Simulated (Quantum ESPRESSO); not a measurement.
# Bands of HgIBr along high-symmetry lines

A single layer of HgIBr with a hexagonal cell, 3.3 Å from its lowest to its highest nuclei, a = 4.264 Å in the plane. The bands below were computed with PBE in Quantum ESPRESSO (a plane-wave cutoff of 1034 eV). Dots are the computed points. Zero is the top of the valence band.

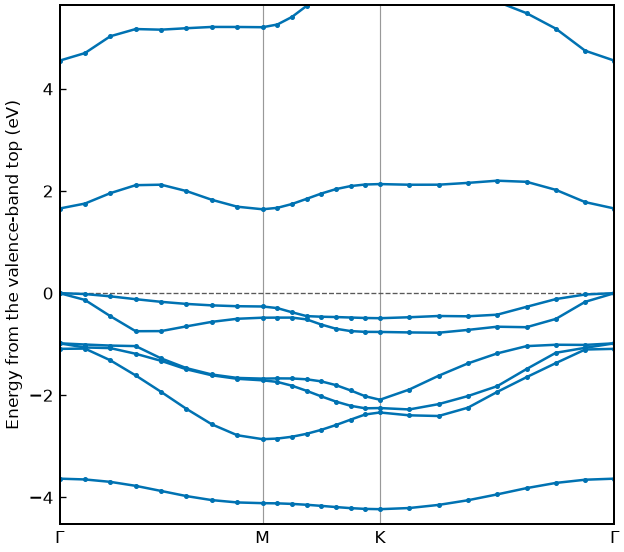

Along this path the valence-band top lies at Γ and the conduction-band bottom at M. The gap between them is 1.64 eV and indirect; the smallest vertical gap is 1.66 eV, at Γ. The top valence bands (2 of them) reach down to −0.8 eV. A gap of 0.2 eV parts them from the next set. PBE as a rule gives too small a gap, so the measured one is probably larger. Spin–orbit coupling is left out.

Measured cost of this study's runs, whether or not they are used above (Quantum ESPRESSO's pw.x, PBE, HgIBr, 3 atoms, cutoff 76 Ry), all on 4 MPI ranks of Arm Neoverse V1, shared host:

| run | k-mesh | wall time |
| --- | --- | --- |
| SCF | 9×9×1 | 47 s |
| bands at fixed density | – | 24 s |

Each time is that of one step. Some steps read the files of earlier runs, which need not all be listed here.

[This study's Quantum ESPRESSO runs used version 7.5.]
